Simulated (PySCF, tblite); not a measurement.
# C₅H₆O: protonation, NMR shifts, electronic excitations

Wanted: protonation, NMR shifts, electronic excitations for C₅H₆O (`O=C[C@H]1[C@H]2C[C@@H]12`).

Programs: tblite 0.8.0 and PySCF 2.14.0, with routines of our own; each step states its level. All values are computed. Atoms count from 0.

### Step 1. The system as given

12 atoms, charge 0, multiplicity 1; geometry from: start built from the parent or by distance geometry.

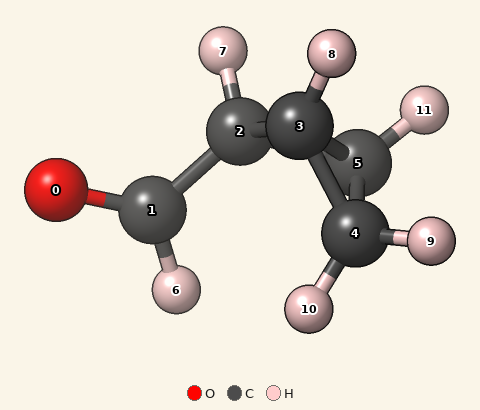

The starting geometry (oxygen red, carbon dark grey, hydrogen pink).

### Step 2. Geometry optimisation with GFN2-xTB

Job settings and geometry (Å):

```
{"job": {"kind": "relax", "xc": "GFN2-xTB", "basis": "xTB"}, "charge": 0, "multiplicity": 1}
O     -1.601100    -1.818000     1.348200
C     -1.029900    -1.407800     0.338300
C     -0.855500     0.023600     0.092600
C      0.280500     0.818700     0.602300
C      1.375900     0.181200    -0.154500
C      0.118200     0.547700    -0.892000
H     -0.582800    -2.105800    -0.386200
H     -1.820300     0.551300     0.113800
H      0.249300     1.842500     0.886400
H      2.256900     0.779900    -0.349300
H      1.617200    -0.863400    -0.010000
H     -0.006100     1.448900    -1.456100
```

Launch:

```console
OMP_NUM_THREADS=1 python redox_run.py task.json out
```

The driver reads the jobs from task.json and runs them one after another.

The log of the run:

```text
step      E/eV     max force
  0    -481.82961    2.769
  1    -481.86451    3.302
  2    -481.93767    0.721
  3    -481.96464    0.665
  4    -482.02942    0.911
  5    -482.06574    0.755
  6    -482.12882    0.572
  7    -482.16178    0.537
  8    -482.18224    0.303
  9    -482.18896    0.202
 10    -482.19509    0.221
 11    -482.19776    0.184
 12    -482.19963    0.110
 13    -482.20117    0.118
 14    -482.20271    0.120
 15    -482.20392    0.120
 16    -482.20519    0.096
 17    -482.20679    0.122
 18    -482.20891    0.190
 19    -482.21146    0.208
 20    -482.21420    0.166
 21    -482.21671    0.127
 22    -482.21871    0.099
 23    -482.22045    0.095
 24    -482.22220    0.104
 25    -482.22421    0.116
 26    -482.22653    0.153
 27    -482.22883    0.137
 28    -482.23089    0.143
 29    -482.23276    0.165
 30    -482.23443    0.171
 31    -482.23616    0.263
 32    -482.23902    0.186
 33    -482.24478    0.139
 34    -482.24848    0.228
 35    -482.25207    0.169
 36    -482.25559    0.172
 37    -482.25953    0.213
 38    -482.26016    0.461
 39    -482.26407    0.158
 40    -482.26562    0.192
 41    -482.26784    0.213
 42    -482.26944    0.196
 43    -482.27173    0.226
 44    -482.27310    0.108
 45    -482.27376    0.218
 46    -482.27433    0.086
 47    -482.27488    0.051
 48    -482.27528    0.073
 49    -482.27575    0.075
 50    -482.27615    0.067
 51    -482.27661    0.073
 52    -482.27704    0.090
 53    -482.27740    0.079
 54    -482.27769    0.063
 55    -482.27790    0.052
 56    -482.27809    0.043
 57    -482.27828    0.037
 58    -482.27850    0.029
 59    -482.27860    0.022
 60    -482.27866    0.015
 61    -482.27868    0.011
 62    -482.27870    0.009
```

Along the way: (not every step is listed)

```csv
step,energy from step 0 (eV),largest force (eV/Å)
0,0.0000,2.7695
1,-0.0349,3.3017
2,-0.1081,0.7207
3,-0.1350,0.6650
4,-0.1998,0.9110
5,-0.2361,0.7549
6,-0.2992,0.5718
7,-0.3322,0.5375
8,-0.3526,0.3033
12,-0.3700,0.1102
16,-0.3756,0.0958
20,-0.3846,0.1663
24,-0.3926,0.1038
28,-0.4013,0.1431
32,-0.4094,0.1864
36,-0.4260,0.1719
40,-0.4360,0.1924
44,-0.4435,0.1085
48,-0.4457,0.0734
52,-0.4474,0.0903
56,-0.4485,0.0426
57,-0.4487,0.0365
58,-0.4489,0.0290
59,-0.4490,0.0220
60,-0.4490,0.0153
61,-0.4491,0.0110
62,-0.4491,0.0088
```

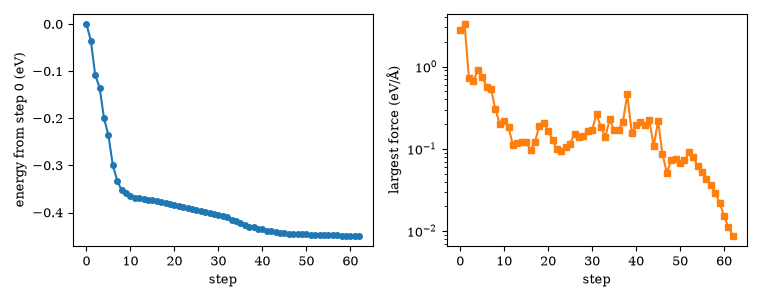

Energy and force, step by step.

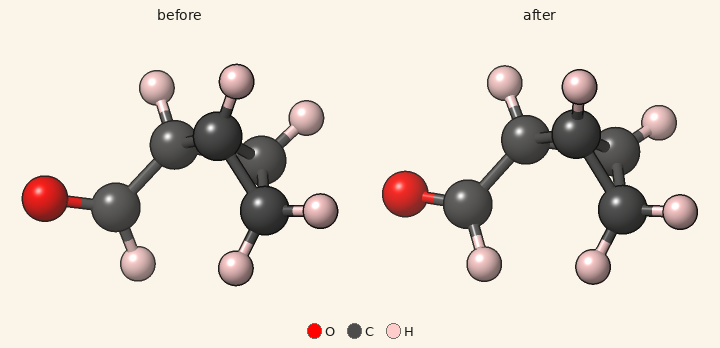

The geometry before (left) and after (right).

Distances of close pairs at the start and the end, largest changes first:

```csv
bond,before (Å),after (Å),change (Å)
C3–C5,1.527,1.475,-0.052
C2–C3,1.477,1.511,+0.033
C2–C5,1.481,1.511,+0.030
O0–C1,1.231,1.203,-0.028
C3–C4,1.476,1.496,+0.020
C1–C2,1.463,1.476,+0.013
C2–H7,1.100,1.089,-0.011
C4–C5,1.503,1.496,-0.007
```

The next job starts from the end point, and lists it.

### Step 3. Infrared spectrum with GFN2-xTB

Job settings and geometry (Å):

```
{"job": {"kind": "ir", "xc": "GFN2-xTB", "basis": "xTB"}, "charge": 0, "multiplicity": 1}
O     -2.047446    -1.906980     0.705389
C     -1.004376    -1.379609     0.420773
C     -0.869228     0.067933     0.166692
C      0.341614     0.877681     0.566881
C      1.362338     0.186260    -0.280125
C      0.066788     0.652900    -0.864758
H     -0.080949    -1.978772     0.337355
H     -1.826696     0.575670     0.270646
H      0.403081     1.731828     1.206015
H      2.243837     0.760966    -0.538563
H      1.569106    -0.866008    -0.153244
H     -0.155671     1.276758    -1.703426
```

The log of the run:

```text
mode    cm-1     km/mol
  1      85.6      7.77
  2     253.4      2.33
  3     271.7      4.85
  4     445.2     13.69
  5     523.4      0.08
  6     754.3      3.61
  7     790.8     23.75
  8     879.1      9.99
  9     924.2      7.90
 10     925.4      2.78
 11     943.7     27.95
 12     949.2      0.22
 13     956.4      0.55
 14    1064.1      6.06
 15    1067.4      0.02
 16    1110.3     10.66
 17    1131.4      6.76
 18    1134.6     29.44
 19    1250.3     25.68
 20    1301.5     17.00
 21    1361.0     10.03
 22    1456.0     12.88
 23    1510.3      0.45
 24    1763.1    363.27
 25    2800.9    100.29
 26    3007.8     30.01
 27    3058.5     31.82
 28    3074.6     30.83
 29    3171.2     20.86
 30    3183.5     15.88
ZPE 246.126  H(298)-E 263.423  G(298)-E 170.055 kJ/mol  S 313.16 J/(mol K)
```

Which atoms move in the most intense modes:

```csv
cm⁻¹,km/mol,atoms
944,27.9,"C4 21 %, H8 20 %, H11 19 %, C2 10 %"
1135,29.4,"C2 30 %, C1 22 %, H11 16 %, H8 13 %"
1250,25.7,"H7 68 %, C3 10 %, C5 10 %"
1763,363.3,"C1 59 %, O0 39 %"
2801,100.3,H6 94 %
3008,30.0,H7 93 %
3058,31.8,H9 89 %
3075,30.8,H10 90 %
```

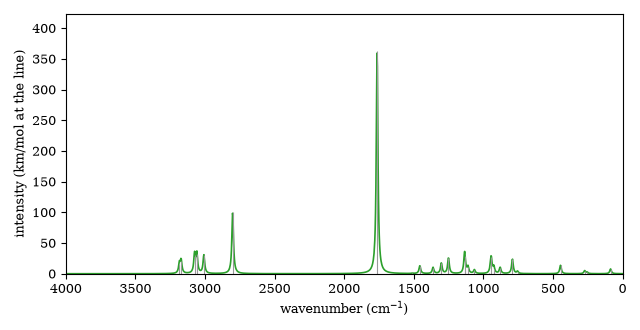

The infrared spectrum from these modes, unscaled. Lines are broadened to a width of 14 cm⁻¹ (Lorentzian).

### Step 4. Geometry optimisation at PBE0-D3(BJ)/def2-SVP

The job, as its differences from that of step 3:

```diff
@@ -1,2 +1,2 @@
-{"job": {"kind": "ir", "xc": "GFN2-xTB", "basis": "xTB"}, "charge": 0, "multiplicity": 1}
+{"job": {"xc": "PBE0", "basis": "def2-SVP", "d3": "d3bj", "grid": 1, "kind": "geom"}, "charge": 0, "multiplicity": 1}
 O     -2.047446    -1.906980     0.705389
```

The log of the run:

```text
step   0  E = -268.77242709  max force = 0.021471
step   1  E = -268.77426567  max force = 0.002554
step   2  E = -268.77434523  max force = 0.000656
step   3  E = -268.77435391  max force = 0.000285
optimisation converged
```

Run time: 24 s. Hardware: 1 thread of AMD EPYC 7R43, shared host; peak memory 0.49 GiB.

The steps of the relaxation:

```csv
step,energy from step 0 (eV),largest force component (eV/Å)
0,0.0000,1.1041
1,-0.0500,0.1313
2,-0.0522,0.0337
3,-0.0524,0.0147
```

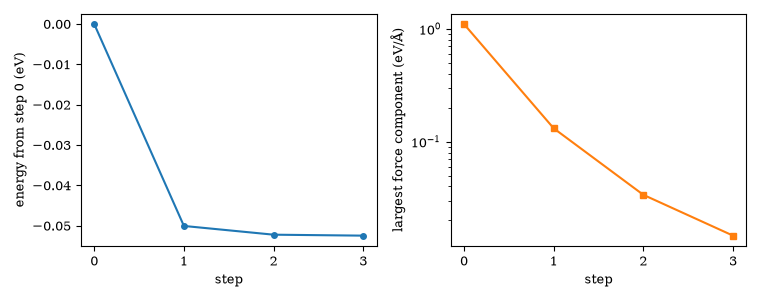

Energy and force, step by step.

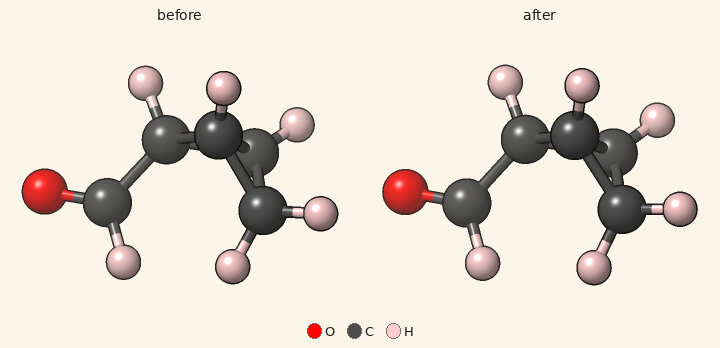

The geometry before (left) and after (right).

Close pairs (by a distance rule), those that changed most:

```csv
bond,before (Å),after (Å),change (Å)
C3–H8,1.069,1.088,+0.020
C5–H11,1.069,1.089,+0.020
C4–H10,1.080,1.096,+0.016
C1–H6,1.104,1.119,+0.015
C4–H9,1.084,1.096,+0.012
C1–C2,1.476,1.488,+0.012
C2–H7,1.089,1.097,+0.008
C2–C5,1.511,1.504,-0.007
```

The end geometry stands in the next job.

```csv
at the end point,value
point group (found at 0.08 Å tolerance),Cs
"rotational constants (GHz, main isotopes)","11.056, 2.397, 2.274"
dipole moment (D),3.50
```

### Step 5. Single point (C₅H₆O): M06-2X/def2-TZVP

Geometry: PBE0-D3(BJ)/def2-SVP.

Job settings and geometry (Å):

```
{"job": {"kind": "sp", "xc": "M06-2X", "basis": "def2-TZVP", "grid": 3}, "charge": 0, "multiplicity": 1}
O     -2.083025    -1.936360     0.609585
C     -1.026916    -1.409587     0.371155
C     -0.878018     0.054649     0.153027
C      0.329291     0.832813     0.597299
C      1.383312     0.197616    -0.247630
C      0.087100     0.639955    -0.840283
H     -0.090155    -2.016757     0.300696
H     -1.838850     0.576253     0.244441
H      0.356386     1.741153     1.196476
H      2.249962     0.826813    -0.479598
H      1.634183    -0.864767    -0.146471
H     -0.121398     1.359640    -1.629877
```

The log of the run:

```text
coarse grid: 45912 points
cycle   1  E = -269.1418345221  dE =  1.474e+00  |g| = 7.341e-01  |ddm| = 2.628e+00
cycle   2  E = -268.9806614992  dE =  1.612e-01  |g| = 1.240e+00  |ddm| = 2.655e+00
cycle   3  E = -269.2586255067  dE = -2.780e-01  |g| = 6.001e-02  |ddm| = 1.961e+00
cycle   4  E = -269.2593661532  dE = -7.406e-04  |g| = 4.424e-02  |ddm| = 1.275e-01
cycle   5  E = -269.2598354568  dE = -4.693e-04  |g| = 8.443e-03  |ddm| = 4.953e-02
cycle   6  E = -269.2598547552  dE = -1.930e-05  |g| = 3.103e-03  |ddm| = 2.362e-02
cycle   7  E = -269.2598570663  dE = -2.311e-06  |g| = 1.360e-03  |ddm| = 1.008e-02
final grid: 143520 points
cycle   8  E = -269.2610226979  dE = -7.208e-06  |g| = 2.326e-03  |ddm| = 2.319e-02
cycle   9  E = -269.2610223327  dE =  3.652e-07  |g| = 2.803e-03  |ddm| = 3.794e-03
cycle  10  E = -269.2610238715  dE = -1.539e-06  |g| = 3.382e-04  |ddm| = 2.117e-03
cycle  11  E = -269.2610238889  dE = -1.741e-08  |g| = 1.897e-04  |ddm| = 4.950e-04
cycle  12  E = -269.2610238960  dE = -7.099e-09  |g| = 1.908e-05  |ddm| = 1.764e-04
converged SCF energy = -269.2610238960
```

Wall time 31 s (1 thread of AMD EPYC 7R43, shared host); peak memory 0.72 GiB.

### Step 6. Geometry optimisation with GFN2-xTB

This step treats C5H7O+.

Job settings and geometry (Å):

```
{"job": {"kind": "relax", "xc": "GFN2-xTB", "basis": "xTB"}, "charge": 1, "multiplicity": 1}
O     -2.066800    -1.942500     0.604300
C     -1.037600    -1.400900     0.348100
C     -0.860600     0.047000     0.156200
C      0.326800     0.847400     0.576700
C      1.380100     0.193800    -0.236300
C      0.076100     0.638200    -0.849100
H     -0.089700    -2.010900     0.289700
H     -1.827400     0.585300     0.249500
H      0.365400     1.734300     1.195200
H      2.240600     0.824100    -0.474300
H      1.627300    -0.868700    -0.153300
H     -0.129900     1.352900    -1.630000
H     -1.316000    -1.620800    -0.612600
```

The log of the run:

```text
step      E/eV     max force
  0    -479.82996    6.961
  1    -480.15339    3.895
  2    -480.36333    1.314
  3    -480.41794    1.269
  4    -480.45397    1.034
  5    -480.52991    0.576
  6    -480.55461    0.745
  7    -480.73427    2.232
  8    -480.98174    4.309
  9    -480.11746    6.819
 10    -480.61938    6.660
 11    -481.02071    6.931
 12    -481.18203    5.581
 13    -481.45742    4.613
 14    -481.48583    4.856
 15    -481.65386    4.695
 16    -481.81486    4.184
 17    -482.01526    3.772
 18    -482.41902    3.482
 19    -482.67937    3.588
 20    -482.82314    2.965
 21    -482.93988    2.455
 22    -483.04022    1.867
 23    -483.13732    1.303
 24    -483.19530    1.217
 25    -483.24902    1.331
 26    -483.30260    1.140
 27    -483.35645    1.410
 28    -483.39960    1.013
 29    -483.42875    0.613
 30    -483.44312    0.453
 31    -483.45771    0.455
 32    -483.46917    0.448
 33    -483.47980    0.453
 34    -483.48870    0.433
 35    -483.49640    0.403
 36    -483.50206    0.334
 37    -483.50606    0.255
 38    -483.50900    0.216
 39    -483.51180    0.237
 40    -483.51529    0.259
 41    -483.52028    0.310
 42    -483.52746    0.357
 43    -483.53620    0.366
 44    -483.54409    0.260
 45    -483.55016    0.230
 46    -483.55586    0.239
 47    -483.56285    0.286
 48    -483.57233    0.363
 49    -483.58311    0.397
 50    -483.59339    0.357
 51    -483.60181    0.425
 52    -483.60973    0.334
 53    -483.61652    0.362
 54    -483.62243    0.296
 55    -483.62789    0.283
 56    -483.63612    0.297
 57    -483.64901    0.366
 58    -483.66732    0.438
 59    -483.68898    0.509
 60    -483.71208    0.670
 61    -483.73519    0.823
 62    -483.77144    0.617
 63    -483.82061    0.504
 64    -483.84795    0.413
 65    -483.86672    0.393
 66    -483.87047    0.374
 67    -483.88047    0.232
 68    -483.88485    0.225
 69    -483.89006    0.251
 70    -483.89816    0.267
 71    -483.90249    0.270
 72    -483.90671    0.187
 73    -483.90969    0.160
 74    -483.91204    0.101
 75    -483.91353    0.076
 76    -483.91432    0.090
 77    -483.91496    0.074
 78    -483.91545    0.053
 79    -483.91582    0.039
 80    -483.91604    0.044
 81    -483.91619    0.034
 82    -483.91631    0.029
 83    -483.91640    0.035
 84    -483.91648    0.029
 85    -483.91656    0.031
 86    -483.91664    0.026
 87    -483.91672    0.024
 88    -483.91680    0.023
 89    -483.91690    0.029
 90    -483.91705    0.033
 91    -483.91741    0.055
 92    -483.92837    0.568
 93    -483.82191    1.657
 94    -483.92898    0.584
 95    -483.92950    0.591
 96    -483.94084    1.020
 97    -483.94910    0.934
 98    -483.97984    0.929
 99    -484.05543    1.151
100    -484.09387    1.218
101    -484.14582    1.047
102    -484.16560    0.932
103    -484.19830    0.509
104    -484.22787    0.360
105    -484.25940    0.406
106    -484.26603    0.285
107    -484.27054    0.202
108    -484.27328    0.166
109    -484.27613    0.119
110    -484.27891    0.155
111    -484.28146    0.165
112    -484.28495    0.162
113    -484.29017    0.256
114    -484.29810    0.490
115    -484.31088    0.525
116    -484.33318    0.636
117    -484.28955    1.914
118    -484.35089    0.560
119    -484.35306    0.093
120    -484.35745    0.110
121    -484.35893    0.212
122    -484.36007    0.174
123    -484.36145    0.072
124    -484.36179    0.048
125    -484.36196    0.026
126    -484.36202    0.017
127    -484.36204    0.012
128    -484.36206    0.009
```

Step by step: (not every step is listed)

```csv
step,energy from step 0 (eV),largest force (eV/Å)
0,0.0000,6.9606
1,-0.3234,3.8952
2,-0.5334,1.3137
3,-0.5880,1.2690
4,-0.6240,1.0345
5,-0.6999,0.5764
6,-0.7246,0.7454
7,-0.9043,2.2321
8,-1.1518,4.3092
19,-2.8494,3.5882
30,-3.6132,0.4529
41,-3.6903,0.3102
52,-3.7798,0.3342
63,-3.9906,0.5043
74,-4.0821,0.1010
85,-4.0866,0.0313
96,-4.1109,1.0197
107,-4.4406,0.2023
118,-4.5209,0.5601
123,-4.5315,0.0721
124,-4.5318,0.0477
125,-4.5320,0.0264
126,-4.5321,0.0165
127,-4.5321,0.0118
128,-4.5321,0.0088
```

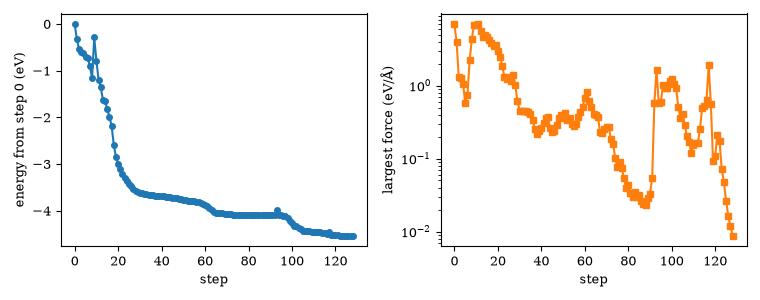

Energy and largest force along the relaxation.

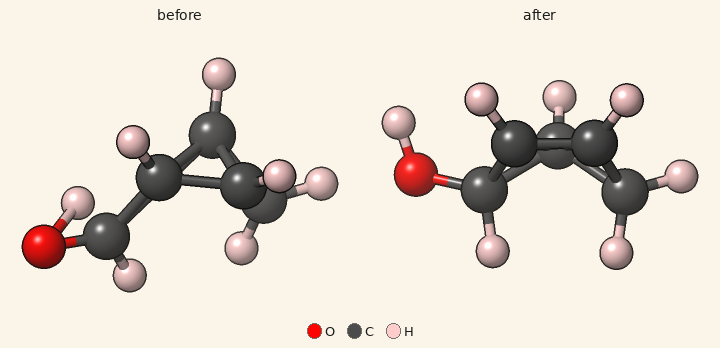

The geometry before (left) and after (right).

Close pairs (by a distance rule), those that changed most:

```csv
bond,before (Å),after (Å),change (Å)
C1–C5,2.614,1.560,-1.054
C1–H12,1.024,1.960,+0.936
O0–H12,1.466,0.968,-0.498
C2–C5,1.496,1.702,+0.206
C3–C5,1.463,1.666,+0.203
O0–C1,1.191,1.340,+0.149
C2–C3,1.492,1.404,-0.088
C1–H6,1.129,1.090,-0.039
```

The final coordinates are the input of the step that follows.

### Step 7. Infrared spectrum with GFN2-xTB

Job settings and geometry (Å):

```
{"job": {"kind": "ir", "xc": "GFN2-xTB", "basis": "xTB"}, "charge": 1, "multiplicity": 1}
O     -1.451377    -1.910513    -0.782229
C     -0.641090    -1.154466    -0.029570
C     -1.024889     0.228361     0.334972
C      0.101322     1.036109     0.561877
C      1.341485     0.255241     0.435684
C      0.335232    -0.099137    -0.634533
H     -0.157867    -1.791084     0.711045
H     -1.987391     0.649795     0.072669
H      0.059566     2.114951     0.525344
H      2.216121     0.831912     0.158204
H      1.566673    -0.533835     1.143806
H      0.387945     0.173849    -1.675785
H     -2.057461    -1.421955    -1.357339
```

The log of the run:

```text
mode    cm-1     km/mol
  1     256.3      4.86
  2     330.5     42.14
  3     371.6     74.89
  4     417.4     73.92
  5     527.8     18.94
  6     530.2     22.11
  7     573.1     10.61
  8     820.4     24.60
  9     879.8      8.31
 10     893.8     18.29
 11     916.3      2.39
 12     960.5     38.17
 13     974.5     10.05
 14     994.5      5.98
 15    1047.8     39.46
 16    1058.2     26.25
 17    1109.1     37.73
 18    1116.1      1.80
 19    1120.8     14.47
 20    1166.7     83.82
 21    1203.4     32.57
 22    1256.0     70.43
 23    1288.4      7.46
 24    1361.4    175.40
 25    1433.0     21.16
 26    1445.3     20.65
 27    2989.0      5.76
 28    3052.9      6.08
 29    3053.4      0.57
 30    3073.1      6.30
 31    3079.6     14.35
 32    3101.1      8.14
 33    3465.5     47.01
ZPE 274.349  H(298)-E 291.210  G(298)-E 200.057 kJ/mol  S 305.73 J/(mol K)
```

The strongest bands and the atoms that carry them (share of the mass-weighted mode):

```csv
cm⁻¹,km/mol,atoms
330,42.1,H12 44 %
372,74.9,"O0 30 %, H12 14 %, C3 13 %"
417,73.9,"H12 29 %, C3 11 %"
1048,39.5,"H6 26 %, H11 25 %, H7 18 %, H12 10 %"
1167,83.8,"H8 27 %, H7 15 %, C5 10 %, C4 10 %"
1256,70.4,"C1 28 %, O0 16 %, C3 16 %, C4 11 %"
1361,175.4,"C1 34 %, C3 14 %, H6 14 %"
3466,47.0,H12 94 %
```

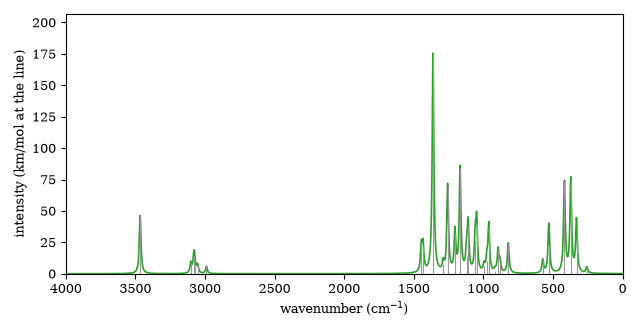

The infrared spectrum from these modes, unscaled. Lines are broadened to a width of 14 cm⁻¹ (Lorentzian).

### Step 8. Optimising the geometry at PBE0-D3(BJ)/def2-SVP

This step treats C₅H₇O+.

The job, as its differences from that of step 7:

```diff
@@ -1,2 +1,2 @@
-{"job": {"kind": "ir", "xc": "GFN2-xTB", "basis": "xTB"}, "charge": 1, "multiplicity": 1}
+{"job": {"xc": "PBE0", "basis": "def2-SVP", "d3": "d3bj", "grid": 1, "kind": "geom"}, "charge": 1, "multiplicity": 1}
 O     -1.451377    -1.910513    -0.782229
```

The log of the run:

```text
step   0  E = -269.10842910  max force = 0.014503
step   1  E = -269.11058002  max force = 0.005630
step   2  E = -269.11064985  max force = 0.000474
step   3  E = -269.11065160  max force = 0.000249
optimisation converged
```

It took 24 s on 1 thread of AMD EPYC 7R43, shared host; peak memory 0.55 GiB.

The steps of the relaxation:

```csv
step,energy from step 0 (eV),largest force component (eV/Å)
0,0.0000,0.7458
1,-0.0585,0.2895
2,-0.0604,0.0244
3,-0.0605,0.0128
```

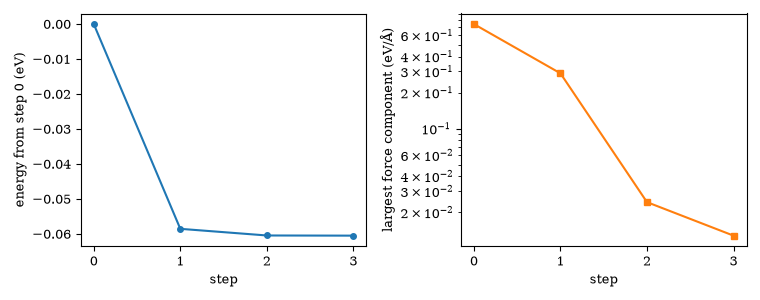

Energy and force, step by step.

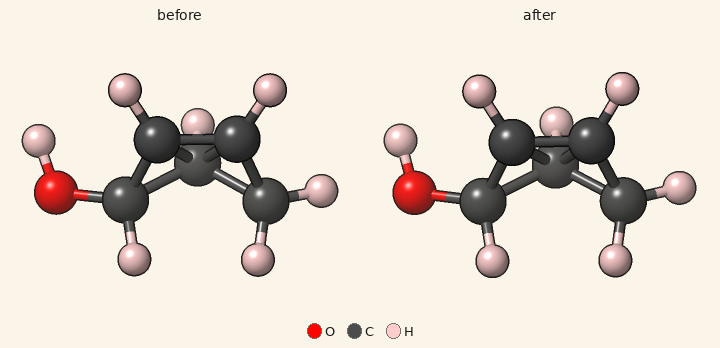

Before and after, at one scale.

Distances of close pairs at the start and the end, largest changes first:

```csv
bond,before (Å),after (Å),change (Å)
C2–C5,1.702,1.734,+0.032
C3–C5,1.666,1.694,+0.028
C1–C5,1.560,1.543,-0.017
C5–H11,1.078,1.094,+0.016
C3–H8,1.080,1.095,+0.014
C2–H7,1.083,1.097,+0.014
C4–H10,1.084,1.096,+0.013
C4–H9,1.084,1.093,+0.009
```

The final coordinates are the input of the step that follows.

```csv
at the end point,value
point group (found at 0.08 Å tolerance),C1
"rotational constants (GHz, main isotopes)","9.647, 3.062, 2.665"
```

(Continued in part 2 of 4.)
